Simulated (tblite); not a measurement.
## Geometry relaxation, with input and output: C5H7F2NOSi (part 1 of 2)

System: C5H7F2NOSi.
Method: GFN2-xTB geometry optimisation, gas phase (tblite 0.8.0).

It belongs to a series of runs on one base structure; here: constitutional isomer.

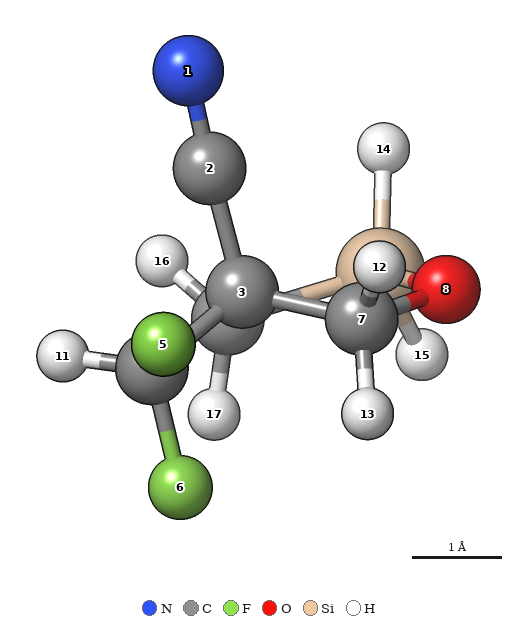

**Figure 1.** The input geometry (ball-and-stick view, seen at a tilt; atoms are numbered from 1 in the order of the input).

**Key numbers**

| quantity | value |
| --- | --- |
| outcome | converged |
| total energy | −883.6811 eV |
| hardware | 1 CPU thread, shared host |
| wall time | 0.65 s |
| peak memory | 0.18 GiB |

**The input**
```
{"job": {"kind": "relax", "xc": "GFN2-xTB", "basis": "xTB"}, "charge": 0, "multiplicity": 1}
N      0.122400     2.853000    -0.459500
C     -0.099200     1.740200    -0.270700
C     -0.331300     0.313200     0.006100
C     -1.836200     0.098200    -0.151300
F     -2.469600     0.892300     0.786200
F     -2.140100    -1.229800     0.154300
C      0.096100    -0.047400     1.349700
O      1.421200    -0.358800     1.420000
Si     2.000300    -0.693600    -0.158600
C      0.335100    -0.547600    -1.019700
H     -2.164400     0.268700    -1.172700
H     -0.077300     0.820900     2.017500
H     -0.585600    -0.841700     1.786700
H      2.920700     0.344800    -0.589300
H      2.494400    -2.046000    -0.338500
H      0.452500    -0.013900    -1.962600
H     -0.145900    -1.540600    -1.108500
```

The first line tells a small driver script what to run in tblite; the rest is the geometry in Å.

Launch command:
```bash
OMP_NUM_THREADS=1 python <driver script> task.json out
```

**Output**
```
step      E/eV     max force
  0    -883.06745    3.406
  1    -883.38498    2.471
  2    -883.32995    5.597
  3    -883.50026    0.680
  4    -883.54225    0.700
  5    -883.59387    1.022
  6    -883.61663    0.497
  7    -883.63127    0.280
  8    -883.64475    0.534
  9    -883.65562    0.487
 10    -883.66240    0.206
 11    -883.66633    0.170
 12    -883.66878    0.225
 13    -883.67049    0.186
 14    -883.67173    0.111
 15    -883.67272    0.081
 16    -883.67362    0.108
 17    -883.67438    0.094
 18    -883.67494    0.052
 19    -883.67537    0.053
 20    -883.67573    0.059
 21    -883.67602    0.048
 22    -883.67624    0.032
 23    -883.67643    0.035
 24    -883.67669    0.055
 25    -883.67704    0.067
 26    -883.67747    0.055
 27    -883.67785    0.045
 28    -883.67814    0.047
 29    -883.67842    0.051
 30    -883.67877    0.042
 31    -883.67920    0.059
 32    -883.67965    0.057
 33    -883.67996    0.047
 34    -883.68012    0.039
 35    -883.68023    0.029
 36    -883.68034    0.026
 37    -883.68047    0.030
 38    -883.68058    0.026
 39    -883.68068    0.030
 40    -883.68077    0.029
 41    -883.68085    0.024
 42    -883.68093    0.020
 43    -883.68098    0.018
 44    -883.68102    0.017
 45    -883.68105    0.015
 46    -883.68107    0.012
 47    -883.68109    0.009
```

**Trajectory as extended XYZ (Å, eV, eV/Å), 28 of the 48 frames kept, from step=0 to step=47**
```
17
Properties=species:S:1:pos:R:3:forces:R:3 step=0 energy=-883.06745
N     0.1224    2.8530   -0.4595   -0.2620  -1.1040   0.1290
C    -0.0992    1.7402   -0.2707    0.3910   0.4270   0.0130
C    -0.3313    0.3132    0.0061   -1.8930   1.1850  -2.2420
C    -1.8362    0.0982   -0.1513   -0.2380  -0.4850   1.4120
F    -2.4696    0.8923    0.7862   -0.1450  -0.7750  -0.9670
F    -2.1401   -1.2298    0.1543   -0.0410   1.2840  -0.2040
C     0.0961   -0.0474    1.3497   -1.0680   0.1940   3.2280
O     1.4212   -0.3588    1.4200    1.4560  -0.9360  -1.9390
Si    2.0003   -0.6936   -0.1586    0.5430  -0.1350   1.4360
C     0.3351   -0.5476   -1.0197    1.0530  -0.4610  -0.4370
H    -2.1644    0.2687   -1.1727   -0.5020   0.2960  -0.0230
H    -0.0773    0.8209    2.0175    0.0910  -0.0650   0.0720
H    -0.5856   -0.8417    1.7867    0.8870   0.2280  -0.4630
H     2.9207    0.3448   -0.5893    0.0290   0.1030   0.1190
H     2.4944   -2.0460   -0.3385    0.0790  -0.0970   0.2420
H     0.4525   -0.0139   -1.9626   -0.4540  -0.4050  -0.1410
H    -0.1459   -1.5406   -1.1085    0.0730   0.7460  -0.2340
17
Properties=species:S:1:pos:R:3:forces:R:3 step=2 energy=-883.32995
N     0.1232    2.8604   -0.4622   -0.8560  -4.7280   0.8110
C    -0.0972    1.7118   -0.2649    1.0150   5.4070  -1.0290
C    -0.3736    0.3391   -0.0384    0.3180  -1.1180   0.7570
C    -1.8477    0.0883   -0.1279   -0.3270   0.2280  -0.8100
F    -2.4795    0.8715    0.7619   -0.6400  -0.0360   0.0520
F    -2.1430   -1.1961    0.1513   -0.2330  -0.1120   0.2010
C     0.0772   -0.0403    1.4132    0.6440   0.1830  -1.0150
O     1.4506   -0.3838    1.3687   -0.7360  -0.0290   0.2910
Si    2.0193   -0.6985   -0.1209    0.5500  -0.1650  -0.3500
C     0.3652   -0.5555   -1.0281    0.2240   0.2910   0.2110
H    -2.1811    0.2775   -1.1669   -0.4490   0.1650   0.2880
H    -0.0741    0.8265    2.0282    0.1540   0.4390   0.6320
H    -0.5607   -0.8406    1.7768    0.2680  -0.3790   0.1200
H     2.9216    0.3477   -0.5849    0.0420   0.0290   0.1420
H     2.4975   -2.0497   -0.3299    0.1280  -0.1560   0.2380
H     0.4391   -0.0277   -1.9701   -0.1420  -0.2980  -0.3290
H    -0.1439   -1.5184   -1.1169    0.0400   0.2780  -0.2110
17
Properties=species:S:1:pos:R:3:forces:R:3 step=3 energy=-883.50026
N     0.1203    2.8429   -0.4592   -0.0840  -0.6670   0.1030
C    -0.0935    1.7318   -0.2694    0.0840   0.5480  -0.1640
C    -0.3706    0.3314   -0.0306    0.2010  -0.1690   0.2170
C    -1.8516    0.0903   -0.1364   -0.0960   0.1350  -0.2240
F    -2.4856    0.8706    0.7618   -0.5550  -0.0710  -0.0690
F    -2.1450   -1.1959    0.1532   -0.2400  -0.0360   0.1150
C     0.0835   -0.0384    1.4023    0.1550   0.2310  -0.3290
O     1.4442   -0.3848    1.3690   -0.3290  -0.1030   0.1200
Si    2.0246   -0.7001   -0.1219    0.3970  -0.1320  -0.2150
C     0.3682   -0.5526   -1.0262    0.2040   0.2090   0.1300
H    -2.1853    0.2791   -1.1631   -0.4950   0.2040   0.0160
H    -0.0729    0.8315    2.0350    0.2010   0.1320   0.3570
H    -0.5579   -0.8444    1.7779    0.3930  -0.1680   0.0220
H     2.9220    0.3480   -0.5835    0.0830   0.0620   0.1290
H     2.4987   -2.0511   -0.3276    0.1460  -0.1860   0.2350
H     0.4375   -0.0308   -1.9734   -0.1420  -0.2670  -0.2590
H    -0.1435   -1.5153   -1.1191    0.0770   0.2790  -0.1850
17
Properties=species:S:1:pos:R:3:forces:R:3 step=5 energy=-883.59387
N     0.1208    2.8299   -0.4582    0.2210   0.9040  -0.1790
C    -0.0933    1.7306   -0.2738   -0.2470  -0.9810   0.1430
C    -0.3704    0.3283   -0.0269   -0.0490   0.2430  -0.0930
C    -1.8636    0.0961   -0.1464   -0.0730  -0.0020   0.1390
F    -2.5265    0.8598    0.7497   -0.2690   0.0290  -0.0720
F    -2.1621   -1.1877    0.1596   -0.1440  -0.0530  -0.0440
C     0.0896   -0.0227    1.3965   -0.0580  -0.0550   0.1750
O     1.4329   -0.3995    1.3601    0.2240  -0.0260   0.0610
Si    2.0540   -0.7096   -0.1226   -0.1460   0.0120  -0.0570
C     0.3901   -0.5406   -1.0217   -0.0960   0.0570  -0.1340
H    -2.2241    0.2955   -1.1588   -0.3010   0.1200  -0.1120
H    -0.0577    0.8425    2.0629    0.2210  -0.1960  -0.0470
H    -0.5238   -0.8551    1.7767    0.2220   0.0750  -0.0050
H     2.9293    0.3538   -0.5732    0.1990   0.1090   0.0910
H     2.5106   -2.0662   -0.3083    0.1730  -0.2090   0.2120
H     0.4242   -0.0531   -1.9929    0.0070  -0.0620  -0.0520
H    -0.1371   -1.4900   -1.1339    0.1150   0.0360  -0.0250
17
Properties=species:S:1:pos:R:3:forces:R:3 step=7 energy=-883.63127
N     0.1252    2.8302   -0.4605    0.0420   0.0060  -0.0390
C    -0.0971    1.7250   -0.2767   -0.0410   0.2000  -0.0160
C    -0.3753    0.3326   -0.0278   -0.1630   0.0440  -0.0320
C    -1.8780    0.0996   -0.1487   -0.1620  -0.0080   0.0410
F    -2.5645    0.8546    0.7388   -0.0640   0.0660  -0.0120
F    -2.1793   -1.1844    0.1608   -0.0500  -0.0190  -0.1120
C     0.0949   -0.0170    1.3995    0.1310  -0.1460   0.0160
O     1.4369   -0.4092    1.3565    0.2330   0.0730  -0.0090
Si    2.0658   -0.7152   -0.1257   -0.1560   0.0230  -0.0630
C     0.3985   -0.5306   -1.0253   -0.1880   0.0050  -0.0730
H    -2.2616    0.3107   -1.1587   -0.0610  -0.0040   0.0280
H    -0.0373    0.8405    2.0784    0.1690  -0.1860  -0.1240
H    -0.4939   -0.8595    1.7767   -0.0320   0.0120   0.0590
H     2.9434    0.3619   -0.5616    0.1240  -0.0190   0.1060
H     2.5262   -2.0841   -0.2849    0.0890   0.0060   0.1910
H     0.4170   -0.0686   -2.0079    0.0830   0.1220  -0.0190
H    -0.1280   -1.4744   -1.1438    0.0450  -0.1740   0.0570
17
Properties=species:S:1:pos:R:3:forces:R:3 step=9 energy=-883.65562
N     0.1322    2.8355   -0.4657   -0.0520  -0.3660   0.0270
C    -0.1044    1.7308   -0.2787    0.0270   0.4840  -0.0430
C    -0.3876    0.3383   -0.0288   -0.0590  -0.0990   0.0400
C    -1.8976    0.1022   -0.1477   -0.0650   0.0340  -0.0520
F    -2.5936    0.8572    0.7325    0.0130   0.0160   0.0470
F    -2.1944   -1.1854    0.1533   -0.0320   0.0410  -0.0780
C     0.1080   -0.0242    1.3990    0.1000  -0.0620  -0.1630
O     1.4546   -0.4085    1.3553   -0.0170   0.0740  -0.1680
Si    2.0620   -0.7169   -0.1351    0.0890   0.0000  -0.0710
C     0.3887   -0.5235   -1.0323   -0.0360  -0.0330   0.0390
H    -2.2896    0.3197   -1.1574    0.0560  -0.0540   0.0870
H    -0.0113    0.8252    2.0787    0.0870   0.0030  -0.0080
H    -0.4778   -0.8619    1.7816   -0.0750  -0.0900   0.0470
H     2.9614    0.3645   -0.5461   -0.0070  -0.1560   0.0960
H     2.5426   -2.0940   -0.2556   -0.0160   0.2000   0.1330
H     0.4189   -0.0686   -2.0184    0.0210   0.1270   0.0250
H    -0.1190   -1.4783   -1.1455   -0.0310  -0.1190   0.0410
17
Properties=species:S:1:pos:R:3:forces:R:3 step=10 energy=-883.66240
N     0.1347    2.8369   -0.4682   -0.0280  -0.2000   0.0050
C    -0.1079    1.7355   -0.2786   -0.0160   0.1860   0.0010
C    -0.3929    0.3393   -0.0288    0.0130  -0.0740   0.0270
C    -1.9046    0.1034   -0.1473    0.0110   0.0360  -0.0300
F    -2.6007    0.8591    0.7321    0.0180  -0.0090   0.0550
F    -2.1994   -1.1854    0.1485   -0.0430   0.0410  -0.0440
C     0.1136   -0.0289    1.3959   -0.0040  -0.0030  -0.1120
O     1.4611   -0.4058    1.3516   -0.0940   0.0470  -0.1770
Si    2.0607   -0.7168   -0.1399    0.1050   0.0030  -0.0710
C     0.3831   -0.5226   -1.0341    0.0360  -0.0370   0.0380
H    -2.2957    0.3206   -1.1557    0.0490  -0.0330   0.0430
H    -0.0012    0.8191    2.0767    0.0580   0.0400   0.0150
H    -0.4758   -0.8638    1.7842   -0.0180  -0.0770   0.0050
H     2.9670    0.3616   -0.5393   -0.0060  -0.1420   0.0640
H     2.5471   -2.0921   -0.2438   -0.0220   0.1780   0.1000
H     0.4208   -0.0645   -2.0201   -0.0220   0.0770   0.0600
H    -0.1169   -1.4837   -1.1443   -0.0360  -0.0330   0.0190
17
Properties=species:S:1:pos:R:3:forces:R:3 step=12 energy=-883.66878
N     0.1367    2.8357   -0.4712    0.0160   0.0790  -0.0300
C    -0.1132    1.7390   -0.2769   -0.0520  -0.2150   0.0390
C    -0.3966    0.3383   -0.0287    0.0310   0.0030  -0.0090
C    -1.9088    0.1057   -0.1469    0.0460   0.0020   0.0210
F    -2.6048    0.8602    0.7345    0.0340  -0.0230   0.0350
F    -2.2056   -1.1836    0.1425   -0.0460   0.0090  -0.0030
C     0.1160   -0.0328    1.3905   -0.0870   0.0360   0.0260
O     1.4626   -0.4014    1.3402   -0.0740   0.0070  -0.0630
Si    2.0625   -0.7160   -0.1470   -0.0250   0.0260  -0.0410
C     0.3802   -0.5239   -1.0346    0.0360  -0.0100   0.0000
H    -2.2980    0.3201   -1.1534    0.0180   0.0240  -0.0320
H     0.0096    0.8152    2.0747    0.0150   0.0200  -0.0020
H    -0.4745   -0.8681    1.7858    0.0500  -0.0140  -0.0460
H     2.9725    0.3531   -0.5312    0.0810  -0.0210  -0.0070
H     2.5503   -2.0829   -0.2293    0.0270   0.0130   0.0580
H     0.4210   -0.0573   -2.0175   -0.0550   0.0120   0.0620
H    -0.1169   -1.4893   -1.1423   -0.0150   0.0530  -0.0080
17
Properties=species:S:1:pos:R:3:forces:R:3 step=14 energy=-883.67173
N     0.1371    2.8319   -0.4732   -0.0130   0.0040  -0.0090
C    -0.1171    1.7361   -0.2755    0.0100  -0.0730  -0.0080
C    -0.3974    0.3366   -0.0287   -0.0310   0.0000  -0.0020
C    -1.9093    0.1070   -0.1466   -0.0120  -0.0250   0.0020
F    -2.6054    0.8587    0.7375    0.0550  -0.0090   0.0170
F    -2.2119   -1.1816    0.1395   -0.0230  -0.0150   0.0020
C     0.1132   -0.0321    1.3887   -0.0100   0.0060   0.0360
O     1.4585   -0.3993    1.3304    0.0140  -0.0010   0.0440
Si    2.0634   -0.7144   -0.1527   -0.0370   0.0210   0.0070
C     0.3814   -0.5246   -1.0345   -0.0420   0.0220  -0.0090
H    -2.2988    0.3220   -1.1534    0.0210   0.0420  -0.0190
H     0.0158    0.8155    2.0749   -0.0310   0.0070  -0.0100
H    -0.4702   -0.8719    1.7838    0.0120   0.0040  -0.0280
H     2.9808    0.3477   -0.5275    0.1020   0.0270  -0.0360
H     2.5539   -2.0780   -0.2179    0.0410  -0.0500   0.0340
H     0.4171   -0.0535   -2.0135   -0.0430   0.0160  -0.0030
H    -0.1179   -1.4880   -1.1424   -0.0100   0.0240  -0.0170
17
Properties=species:S:1:pos:R:3:forces:R:3 step=16 energy=-883.67362
N     0.1361    2.8276   -0.4750   -0.0290  -0.0780   0.0070
C    -0.1186    1.7316   -0.2755    0.0330   0.0960  -0.0370
C    -0.3999    0.3347   -0.0282   -0.0270  -0.0270   0.0180
C    -1.9107    0.1063   -0.1466   -0.0330  -0.0160  -0.0130
F    -2.6024    0.8572    0.7409    0.0290   0.0070   0.0130
F    -2.2180   -1.1815    0.1375   -0.0100  -0.0190  -0.0120
C     0.1111   -0.0313    1.3891    0.0520  -0.0180  -0.0100
O     1.4564   -0.3977    1.3268    0.0500   0.0070   0.0500
Si    2.0626   -0.7119   -0.1563    0.0460   0.0020   0.0310
C     0.3794   -0.5235   -1.0348   -0.0290   0.0170  -0.0040
H    -2.2980    0.3261   -1.1544    0.0140   0.0290   0.0160
H     0.0177    0.8165    2.0747   -0.0580   0.0060   0.0020
H    -0.4667   -0.8746    1.7809   -0.0300  -0.0040   0.0120
H     2.9931    0.3453   -0.5273    0.0320  -0.0190  -0.0240
H     2.5590   -2.0774   -0.2076    0.0080   0.0050   0.0180
H     0.4113   -0.0496   -2.0113   -0.0310   0.0260  -0.0440
H    -0.1194   -1.4858   -1.1438   -0.0160  -0.0160  -0.0220
17
Properties=species:S:1:pos:R:3:forces:R:3 step=17 energy=-883.67438
N     0.1352    2.8257   -0.4759   -0.0190  -0.0550   0.0010
C    -0.1188    1.7297   -0.2761    0.0140   0.0890  -0.0280
C    -0.4015    0.3335   -0.0277    0.0040  -0.0250   0.0150
C    -1.9117    0.1054   -0.1467   -0.0160  -0.0030  -0.0050
F    -2.5996    0.8568    0.7429    0.0030   0.0090   0.0130
F    -2.2207   -1.1821    0.1364   -0.0100  -0.0120  -0.0190
C     0.1111   -0.0314    1.3893    0.0480  -0.0190  -0.0180
O     1.4569   -0.3967    1.3269    0.0420   0.0130   0.0290
Si    2.0628   -0.7106   -0.1570    0.0600  -0.0040   0.0280
C     0.3776   -0.5226   -1.0351    0.0090   0.0010  -0.0060
H    -2.2968    0.3286   -1.1547    0.0000   0.0200   0.0260
H     0.0166    0.8169    2.0742   -0.0570  -0.0020   0.0040
H    -0.4663   -0.8755    1.7797   -0.0290  -0.0040   0.0230
H     2.9993    0.3439   -0.5282   -0.0030  -0.0420  -0.0160
H     2.5614   -2.0772   -0.2030   -0.0070   0.0310   0.0130
H     0.4080   -0.0471   -2.0112   -0.0270   0.0180  -0.0380
H    -0.1206   -1.4853   -1.1448   -0.0110  -0.0170  -0.0230
17
Properties=species:S:1:pos:R:3:forces:R:3 step=19 energy=-883.67537
N     0.1337    2.8237   -0.4775    0.0040   0.0320  -0.0180
C    -0.1192    1.7283   -0.2774   -0.0230  -0.0210   0.0080
C    -0.4026    0.3314   -0.0268    0.0410  -0.0010  -0.0070
C    -1.9131    0.1042   -0.1463    0.0240   0.0140   0.0180
F    -2.5959    0.8568    0.7461   -0.0230  -0.0020   0.0100
F    -2.2245   -1.1834    0.1339   -0.0100   0.0080  -0.0230
C     0.1128   -0.0326    1.3895   -0.0030  -0.0070   0.0010
O     1.4596   -0.3946    1.3285    0.0060   0.0230  -0.0020
Si    2.0652   -0.7090   -0.1564    0.0070  -0.0030   0.0080
C     0.3762   -0.5219   -1.0362    0.0480  -0.0180  -0.0130
H    -2.2952    0.3327   -1.1540   -0.0190   0.0110   0.0250
H     0.0121    0.8169    2.0734   -0.0340  -0.0220  -0.0020
H    -0.4670   -0.8765    1.7794    0.0070   0.0030   0.0190
H     3.0069    0.3400   -0.5304   -0.0180  -0.0370  -0.0110
H     2.5639   -2.0754   -0.1970   -0.0090   0.0220   0.0070
H     0.4025   -0.0432   -2.0124   -0.0110  -0.0070   0.0010
H    -0.1224   -1.4853   -1.1473    0.0130   0.0050  -0.0190
17
Properties=species:S:1:pos:R:3:forces:R:3 step=21 energy=-883.67602
N     0.1327    2.8228   -0.4797   -0.0010   0.0340  -0.0180
C    -0.1206    1.7278   -0.2782   -0.0090  -0.0450   0.0150
C    -0.4011    0.3298   -0.0266    0.0090   0.0110  -0.0120
C    -1.9130    0.1044   -0.1452    0.0200   0.0120   0.0120
F    -2.5955    0.8564    0.7488   -0.0030  -0.0140   0.0090
F    -2.2279   -1.1834    0.1306    0.0030   0.0170  -0.0140
C     0.1141   -0.0338    1.3896   -0.0280   0.0050   0.0080
O     1.4621   -0.3918    1.3293   -0.0140   0.0260  -0.0040
Si    2.0674   -0.7083   -0.1553   -0.0390  -0.0020  -0.0020
C     0.3783   -0.5224   -1.0377    0.0090  -0.0030  -0.0020
H    -2.2960    0.3365   -1.1514   -0.0130   0.0120   0.0150
H     0.0070    0.8154    2.0731   -0.0110  -0.0180  -0.0020
H    -0.4665   -0.8772    1.7806    0.0280  -0.0040   0.0030
H     3.0111    0.3351   -0.5325    0.0000  -0.0040  -0.0160
H     2.5652   -2.0731   -0.1920    0.0010  -0.0170   0.0040
H     0.3982   -0.0413   -2.0136    0.0170  -0.0160   0.0160
H    -0.1225   -1.4848   -1.1505    0.0310   0.0060  -0.0090
17
Properties=species:S:1:pos:R:3:forces:R:3 step=23 energy=-883.67643
N     0.1314    2.8222   -0.4820   -0.0170  -0.0180  -0.0050
C    -0.1214    1.7271   -0.2782    0.0210   0.0180  -0.0040
C    -0.3999    0.3290   -0.0270   -0.0280   0.0030   0.0040
C    -1.9121    0.1054   -0.1441   -0.0150   0.0040  -0.0090
F    -2.5956    0.8552    0.7511    0.0170  -0.0090   0.0170
F    -2.2300   -1.1824    0.1275    0.0160   0.0020  -0.0040
C     0.1135   -0.0341    1.3896   -0.0080   0.0040  -0.0040
O     1.4625   -0.3881    1.3294   -0.0070   0.0220  -0.0020
Si    2.0671   -0.7081   -0.1549   -0.0080  -0.0060   0.0020
C     0.3801   -0.5226   -1.0386   -0.0280   0.0120   0.0120
H    -2.2976    0.3400   -1.1487   -0.0020   0.0180   0.0000
H     0.0031    0.8136    2.0732   -0.0060   0.0050   0.0090
H    -0.4642   -0.8785    1.7815    0.0150  -0.0220  -0.0060
H     3.0137    0.3314   -0.5348   -0.0020   0.0020  -0.0140
H     2.5660   -2.0726   -0.1882   -0.0040  -0.0200   0.0030
H     0.3966   -0.0410   -2.0137    0.0350  -0.0030   0.0000
H    -0.1205   -1.4843   -1.1533    0.0210  -0.0150   0.0000
```

Hardware: one thread of Arm Neoverse N1. The machine was shared with other jobs.
